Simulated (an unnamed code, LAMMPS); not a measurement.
# Glassy 61P2O5-28SrO-11Al2O3 (mol %) (97 atoms): cheaper and dearer calculations compared, part 3 of 3

One fixed geometry of glassy 61P2O5-28SrO-11Al2O3 (mol %) (97 atoms) is solved on a ladder of settings. A setting counts as converged where the r.m.s. difference of forces stays under 1 % of the r.m.s. force.

unnamed code; Kohn-Sham DFT, PBE, PAW (set soft_2), plane waves.

The cell: 22 P, 5 Sr, 4 Al and 66 O. The quench rate of 500 K/ps is orders of magnitude faster than experiment. The network of bonds at the start is that of the classical potential that made the cell. Only the Γ point is sampled in the main run, in a cell whose shortest periodic width is 11 Å.

So far. Step 8 (Another try, on a changed input): The fault in the input: too few bands (scf.n_extra_bands = 0, scf.occupations.method = "fermi_dirac" and scf.occupations.width = 0.3). The fix is to take out scf.n_extra_bands. Step 9 (Changed: basis.ecutwfc = "450 eV"): Forces differ from the reference by 0.89 meV/Å r.m.s., 0.054 % of their size, well within a tolerance of 1 %; the energy by -2.7 meV/atom.

## Step 11: What the reference run shows

The comparisons rest on this run, so its electronic structure is set out here.

Neighbours are counted within 2.08 Å (O-P), 3.23 Å (O-Sr), 2.38 Å (O-Al).

Length of the force by element and coordination:

```csv
element,coordination,atoms,mean length of the force (eV/Å),spread,least,most
Al,all,4,1.96,0.431,1.27,2.45
Al,4,2,2.30,0.150,2.15,2.45
Al,5,2,1.63,0.359,1.27,1.99
O,all,66,2.02,1.22,0.209,6.17
O,1,4,1.52,0.609,0.766,2.35
O,2,52,2.06,1.32,0.209,6.17
O,3,10,2.00,0.692,0.725,3.08
P,all,22,3.95,1.11,2.34,6.63
P,4,21,4.02,1.10,2.34,6.63
P,5,1,2.58,0,2.58,2.58
Sr,all,5,1.69,0.707,0.901,2.56
Sr,5,1,2.47,0,2.47,2.47
Sr,6,2,1.73,0.831,0.901,2.56
Sr,7,2,1.27,0.261,1.00,1.53
```

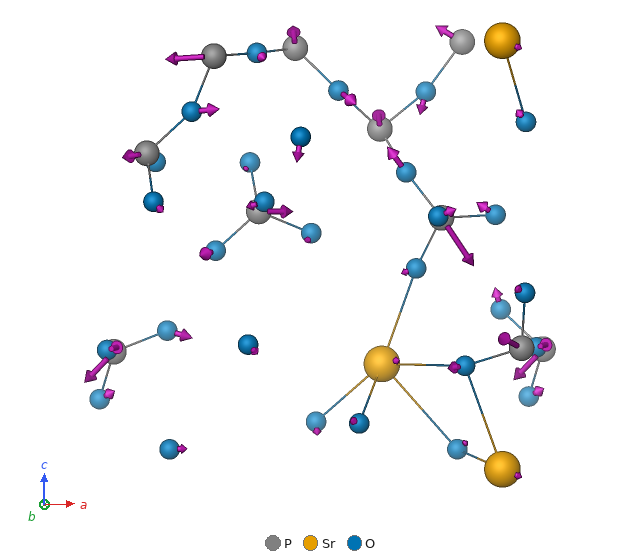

Forces as arrows; the longest in the cell is 6.63 eV/Å. Drawn is a slice 4 Å thick, seen along the normal of the ac plane. Bonds to atoms that aren't drawn are left out.

Löwdin charges by element and coordination (they lack the spilled electrons, 0.100 e an atom on average):

```csv
element,coordination,atoms,mean charge (e),spread,least,most
Al,all,4,1.34,0.0173,1.33,1.37
Al,4,2,1.35,0.021,1.33,1.37
Al,5,2,1.34,0.0104,1.33,1.35
O,all,66,-0.815,0.093,-0.990,-0.670
O,1,4,-0.885,0.0564,-0.936,-0.793
O,2,52,-0.793,0.0883,-0.990,-0.670
O,3,10,-0.900,0.0587,-0.984,-0.776
P,all,22,2.23,0.0491,2.12,2.33
P,4,21,2.24,0.0427,2.18,2.33
P,5,1,2.12,0,2.12,2.12
Sr,all,5,1.78,0.0214,1.77,1.82
Sr,5,1,1.77,0,1.77,1.77
Sr,6,2,1.77,0.0069,1.77,1.78
Sr,7,2,1.80,0.0262,1.77,1.82
```

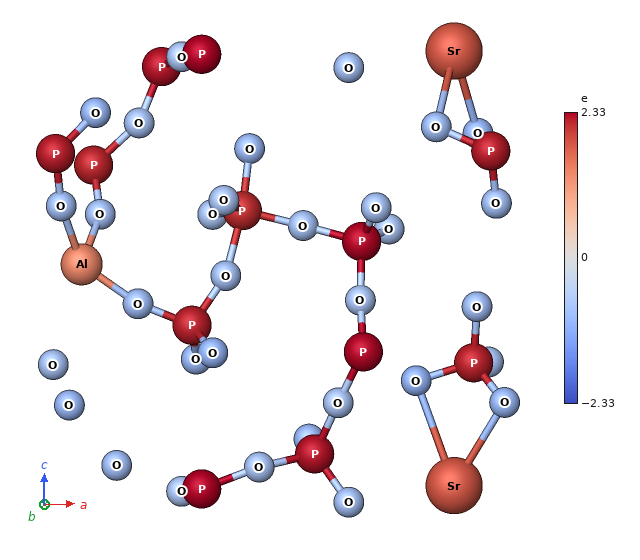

Atoms coloured by Löwdin charge. Drawn is a slice 4 Å thick, seen along the normal of the ac plane. Bonds to atoms that aren't drawn are left out.

Density of states as counts of states in windows of 1 eV (from the Fermi level), total and the larger projections:

```csv
from (eV),to (eV),total,O p,P p,O s,Sr p
-18,-17,20.0,0.6,1.4,6.0,11.7
-17,-16,17.8,2.5,0.9,2.4,11.2
-16,-15,4.0,2.3,0.6,0.5,0.0
-15,-14,7.9,4.8,1.3,0.8,0.0
-14,-13,10.8,6.9,2.0,0.8,0.0
-13,-12,8.9,6.1,2.0,0.3,0.0
-12,-11,8.4,5.6,1.9,0.4,0.0
-11,-10,8.1,5.6,1.1,0.4,0.0
-10,-9,12.4,8.7,1.3,1.1,0.0
-9,-8,30.7,23.5,3.0,2.6,0.1
-8,-7,38.4,31.2,2.8,2.5,0.0
-7,-6,45.3,38.3,2.5,2.5,0.1
-6,-5,46.2,40.3,2.1,1.8,0.1
-5,-4,48.6,43.8,1.9,1.3,0.1
-4,-3,55.0,51.1,1.4,0.7,0.1
-3,-2,35.0,32.8,0.8,0.3,0.0
-2,-1,22.3,21.1,0.4,0.2,0.0
-1,0,8.7,8.3,0.1,0.0,0.0
0,1,2.1,1.2,0.1,0.2,0.0
1,2,3.1,0.4,0.6,0.6,0.0
2,3,11.2,1.3,1.9,1.4,0.0
3,4,15.9,1.7,3.4,1.7,0.0
4,5,31.2,3.0,7.2,2.6,0.0
```

With fixed occupations the program's Fermi level is the highest filled level.

Between -26 and -18 eV lie 126 more states.

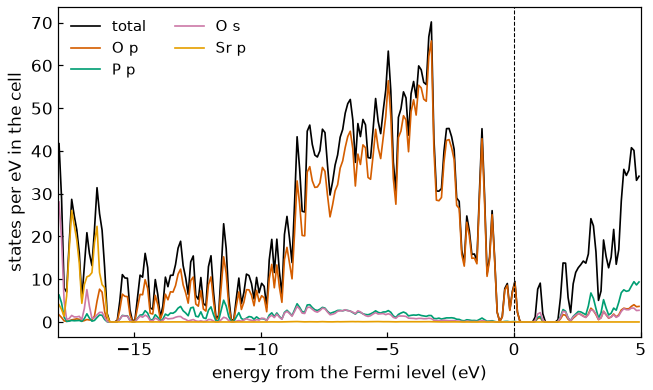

Total and projected density of states, with the broadening of the input.

The levels nearest the highest filled one (over half full), pooled over k-points and spins:

```csv
level less the highest filled one (eV),occupation
-1.15,2
-0.925,2
-0.865,2
-0.808,2
-0.309,2
0,2
0.993,0
1.92,0
2.05,0
2.38,0
2.55,0
2.70,0
```

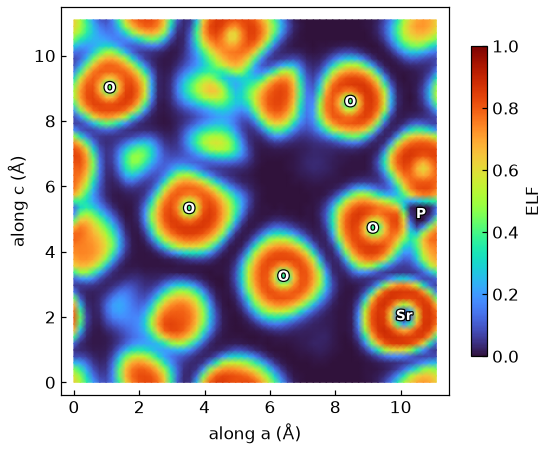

ELF in the ac plane at fractional y = 0.544, with atoms of P and Sr and O within 0.2 Å of it. It is the smooth field of the valence electrons, not physical close to the nuclei. The map starts off the cell's origin, so that atoms lie inside it.

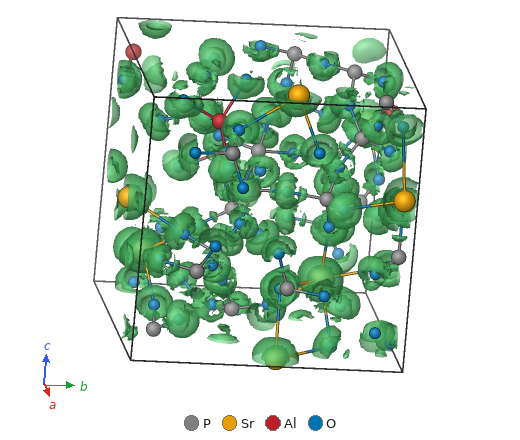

Surface of ELF = 0.81. Bonds to atoms that aren't drawn are left out.

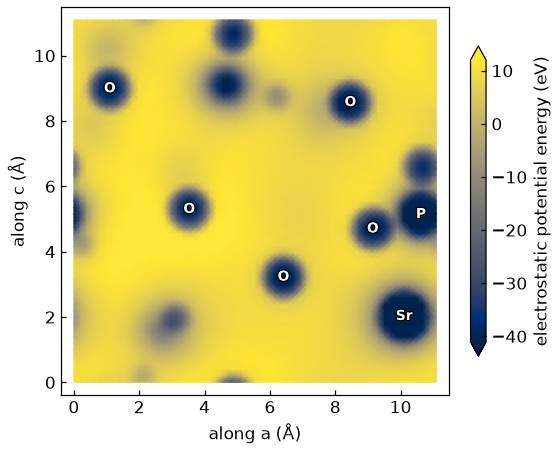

Electrostatic potential energy in the ac plane at fractional y = 0.544, with atoms of P and Sr and O within 0.2 Å of it. With pseudopotentials it is smooth inside the atoms' cores, unlike the true potential. The map starts off the cell's origin, so that atoms lie inside it.

Mean Löwdin charges: Al +1.34, O -0.81, P +2.23, Sr +1.78 e (they miss 1.7 % of the electrons, so they add up to more than the cell's charge).

## Step 12: Structure statistics

Bonds and neighbours are counted at the geometry of the runs.

Density 2.78 g/cm³, 14.07 Å³ an atom.

g(r), total and by pair (bins of 0.2 Å):

```csv
r (Å),total,O-O,O-P,O-Sr,O-Al,P-P,P-Sr
1.40,0.95,0.00,3.10,0.00,0.00,0.00,0.00
1.60,3.36,0.00,10.75,0.00,0.73,0.00,0.00
1.80,0.54,0.00,0.25,0.00,8.29,0.00,0.00
2.00,0.12,0.00,0.00,0.00,2.11,0.00,0.00
2.20,0.00,0.00,0.00,0.00,0.00,0.00,0.00
2.40,1.56,3.08,0.00,1.89,0.00,0.00,0.00
2.60,1.41,2.60,0.06,2.65,0.00,0.00,0.00
2.80,0.49,0.77,0.05,1.67,0.00,0.00,0.00
3.00,0.94,1.22,0.25,0.92,0.00,3.64,0.00
3.20,0.76,0.71,0.58,0.00,0.38,2.05,0.96
3.40,0.70,0.61,0.98,0.15,0.69,0.00,0.41
3.60,1.11,0.79,1.72,1.27,1.43,0.17,1.50
3.80,1.19,0.71,1.81,0.92,1.70,0.78,3.77
4.00,1.17,0.83,1.69,0.72,1.79,0.57,2.44
4.20,1.11,0.82,1.44,1.11,2.33,0.89,1.10
4.40,0.98,1.00,0.78,0.84,0.96,1.75,1.78
4.60,1.00,1.17,0.63,1.79,0.20,1.59,0.69
4.80,1.16,1.48,0.75,1.64,0.62,1.26,0.21
5.00,1.02,1.19,0.76,1.11,0.90,1.17,1.40
5.20,0.99,1.09,0.81,1.04,0.53,1.00,1.29
5.40,1.00,1.00,0.96,0.96,1.27,1.16,0.84
```

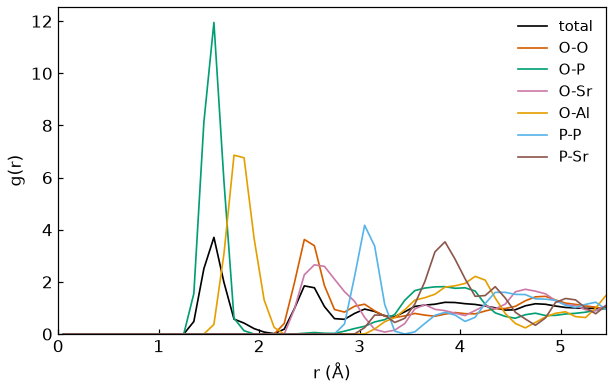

Pair distribution functions, lightly smoothed.

Bonds by pair of elements; cutoffs follow the first minimum of g(r), held within bounds set by covalent radii, and pairs that aren't listed don't count as bonded:

```csv
pair A-B,cutoff (Å),bonds,mean length (Å),spread (Å),shortest (Å),B about A,A about B
O-P,2.08,89,1.54,0.05,1.46,1.35,4.04
O-Sr,3.23,31,2.69,0.184,2.42,0.47,6.2
O-Al,2.38,18,1.83,0.097,1.67,0.273,4.5
```

How many atoms have how many bonded neighbours:

```csv
element,mean,1,2,3,4,5,6,7
Al,4.5,0,0,0,2,2,0,0
O,2.09,4,52,10,0,0,0,0
P,4.04,0,0,0,21,1,0,0
Sr,6.2,0,0,0,0,1,2,2
```

Bond angles, per cent of each kind in bins of 5°:

```csv
angle (°),O-P-O,O-Sr-O,O-Al-O,P-O-Sr,P-O-P
45–50,0.0,1.2,0.0,0.0,0.0
50–55,0.0,2.4,0.0,0.0,0.0
55–60,0.0,2.4,0.0,0.0,0.0
60–65,0.0,1.2,0.0,0.0,0.0
65–70,0.0,8.5,0.0,0.0,0.0
70–75,0.0,13.4,0.0,0.0,0.0
75–80,0.0,3.7,0.0,0.0,0.0
80–85,0.0,8.5,6.2,0.0,0.0
85–90,2.2,3.7,12.5,6.7,0.0
90–95,1.5,3.7,18.8,0.0,0.0
95–100,2.9,6.1,6.2,10.0,0.0
100–105,19.9,4.9,6.2,3.3,0.0
105–110,26.5,3.7,18.8,0.0,0.0
110–115,33.8,4.9,3.1,3.3,0.0
115–120,8.1,2.4,6.2,3.3,0.0
120–125,2.9,4.9,3.1,13.3,0.0
125–130,0.0,4.9,3.1,3.3,0.0
130–135,0.7,3.7,6.2,23.3,0.0
135–140,0.7,1.2,3.1,10.0,4.2
140–145,0.0,2.4,0.0,0.0,8.3
145–150,0.0,3.7,0.0,10.0,4.2
150–155,0.0,2.4,0.0,0.0,16.7
155–160,0.0,3.7,0.0,3.3,16.7
160–165,0.0,2.4,0.0,3.3,25.0
165–170,0.0,0.0,3.1,3.3,4.2
170–175,0.7,0.0,3.1,3.3,16.7
175–180,0.0,0.0,0.0,0.0,4.2
```

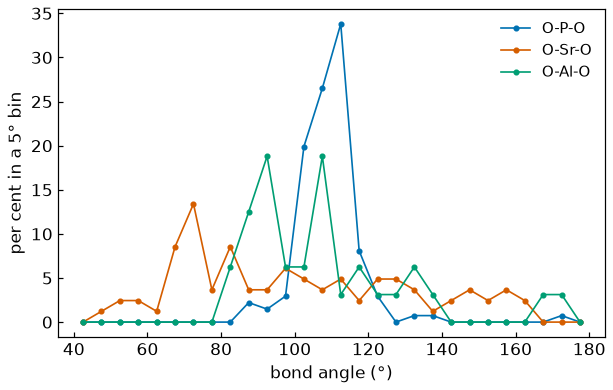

Distributions of the most common bond angles.

Bond angles (no mean is given where the spread exceeds 20°):

```csv
angle,count,mean (°),spread (°)
O-P-O,136,109,9
O-Sr-O,82,-,-
O-Al-O,32,-,-
P-O-Sr,30,-,-
P-O-P,24,159,10.1
```

Oxygen atoms by the number of network formers (Si, P, Ge, B, Al, As, Ga) bound to them:

```csv
network formers bound to O,O atoms,per cent
0,0,0
1,25,37.9
2,41,62.1
```

Network units: each former by its oxygen neighbours and how many of them bridge to another former:

```csv
former,O neighbours,bridging O,atoms
P,4,2,7
P,4,3,10
P,4,4,4
P,5,4,1
Al,4,4,2
Al,5,5,2
```

Bond length by coordination (bonds to H left out):

```csv
element,coordination,atoms,mean bond length (Å)
Al,4,2,1.76
Al,5,2,1.89
O,1,4,1.53
O,2,52,1.74
O,3,10,2.22
P,4,21,1.53
P,5,1,1.67
Sr,5,1,2.57
Sr,6,2,2.71
Sr,7,2,2.73
```

Rings of the network by King's shortest-path rule, up to 12 atoms, one path for each pair of neighbours; H, halogens, alkali and alkaline-earth atoms are left out, and the last column divides by all other atoms, bonded or not:

```csv
ring size (atoms),rings,per network atom
8,2,0.022
10,2,0.022
12,2,0.022
```

For some of the pairs, g(r) has its first main peak near 2.5 Å (O-O), 1.5 Å (O-P), 2.6 Å (O-Sr), 1.8 Å (O-Al) and 3.1 Å (P-P). Counting bonds as in the table, 50 % of Al atoms have 4 and as many 5, 79 % of O atoms have 2, 95 % of P atoms have 4 and 40 % of Sr atoms have 6 and as many 7 bonded neighbours. The O-P-O angle averages 109° with a spread of 9°. 62 % of the oxygens bridge two formers (P and Al) and 38 % are non-bridging. The commonest P unit has 4 oxygens, 3 of them shared with other formers (10 of 22 atoms). Rings of 8, 10 and 12 atoms are the most common (33 % each of those counted); sizes run from 8 to 12, where the search stops.

The surroundings of O37, which has 1 bonded neighbour where the commonest count for O is 2, nearest first, numbered as they follow in the input and with coordinates relative to it.

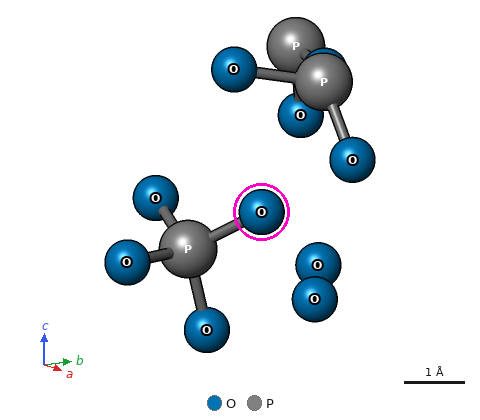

The atoms of the table, within 3.2 Å (arrows a, b, c point along x, y, z); some may hide others; the central atom is ringed.

```csv
atom,x,y,z,distance (Å),bonds,Löwdin charge (e),Fx,Fy,Fz (eV/Å)
O37,0.00,0.00,0.00,0.00,1,-0.94,0.35,-0.50,0.47
P13,-1.01,-0.84,-0.75,1.51,4,2.19,0.92,2.94,3.80
O91,-0.98,-0.46,-2.17,2.43,2,-0.84,-0.73,1.48,-5.67
O78,-2.39,-0.68,-0.13,2.49,2,-0.98,-1.40,-1.11,0.42
O69,-0.50,-2.33,-0.75,2.49,2,-0.76,0.76,-3.32,0.52
O49,0.10,1.13,2.36,2.62,2,-0.70,0.92,0.68,-1.21
O58,2.47,0.31,1.32,2.82,2,-0.67,-0.92,1.20,-0.09
P11,1.46,0.31,2.49,2.90,4,2.28,-0.37,1.28,3.25
O92,-2.01,1.92,1.14,3.00,2,-0.69,0.32,-0.48,1.34
O54,-1.72,2.14,-1.42,3.09,2,-0.77,0.00,-0.27,0.00
O32,0.93,-1.13,2.73,3.09,2,-0.73,2.09,3.03,-1.65
O72,2.94,-0.66,-0.91,3.15,2,-0.75,-0.65,0.38,-0.18
P16,-1.40,1.44,2.48,3.19,4,2.31,-0.35,-3.56,-0.60
```

The column of bonds counts only the pairs O-P within 2.08 Å, O-Sr within 3.23 Å, O-Al within 2.38 Å; other neighbours, such as metal atoms beside each other in a compound, aren't counted, and periodic images can show an atom twice.

## Step 13: Results

```
free energy per atom                             : -762.7657 eV/atom
pressure                                         : 2.499 GPa
r.m.s. force component                           : 1.627 eV/Å
gap (highest filled to lowest empty level) : 0.9929 eV
wall time of the 6 DFT runs                      : 12 min
```

What this shows: Tightening the reference moves its forces by 0.054 % with a cutoff of 450 eV and 0.22 % with the k-mesh 2×2×2, within the tolerance. Of the other numerical variants, cutoff 350 eV (0.44 %) stays within 1 % of the reference. Among the changes of functional, dispersion, potentials or spin set against this reference, functional r2SCAN (500 eV) moves the forces most, by 246 meV/Å r.m.s. (15 %).

Between filled and empty levels lie 0.993 eV (at Γ alone); a semilocal functional tends to put such gaps too low. In a disordered cell it changes from sample to sample, and tail or defect levels can set it. Counting bonds as in the table, 50 % of Al atoms have 4 and as many 5, 79 % of O atoms have 2, 95 % of P atoms have 4 and 40 % of Sr atoms have 6 and as many 7 bonded neighbours. 62 % of the oxygens bridge two formers (P and Al) and 38 % are non-bridging.

**Limits.** The force components of 1.6 eV/Å r.m.s. hold both thermal displacement and the mismatch between the potential that made the cell and DFT. The pressure of 2.5 GPa is that of one thermal frame, in which the classical model's bond lengths enter as well as the volume, without the kinetic term.

Wall times in the study that this comes from, which may hold more runs than are used here (Sr5Al4P22O66, 97 atoms), on shared hosts:

| program | run | level | k-mesh | cutoff | hardware | wall time |
| --- | --- | --- | --- | --- | --- | --- |
| unnamed code | SCF and DOS | PBE | 1×1×1 | 420 eV | 4 threads of AMD EPYC 7R43 (Zen 3) | 59 s |
| unnamed code | SCF and DOS | PBE | 1×1×1 | 930 eV | 4 threads of AMD EPYC 7R43 (Zen 3) | 2.7 min |
| unnamed code | SCF and DOS | PBE | 2×2×2 | 420 eV | 4 threads of AMD EPYC 7R43 (Zen 3) | 6.2 min |
| unnamed code | SCF and DOS | PBE | 1×1×1 | 350 eV | 4 threads of AMD EPYC 7R43 (Zen 3) | 28 s |
| unnamed code | SCF and DOS | r2SCAN | 1×1×1 | 500 eV | 4 threads of AMD EPYC 7R43 (Zen 3) | 65 s |
| unnamed code | SCF and DOS | PBE | 1×1×1 | 450 eV | 4 threads of AMD EPYC 7R43 (Zen 3) | 50 s |

[Logs are printed without paths, hosts, clocks, repeated set-up lines and the standing remarks that a program may print on its own settings, such as how far it seeks lower states.]

[Hosts, paths, dates, database ids (printed as entryN), source tags and the programs' standing remarks are cut or masked in the printed files.]
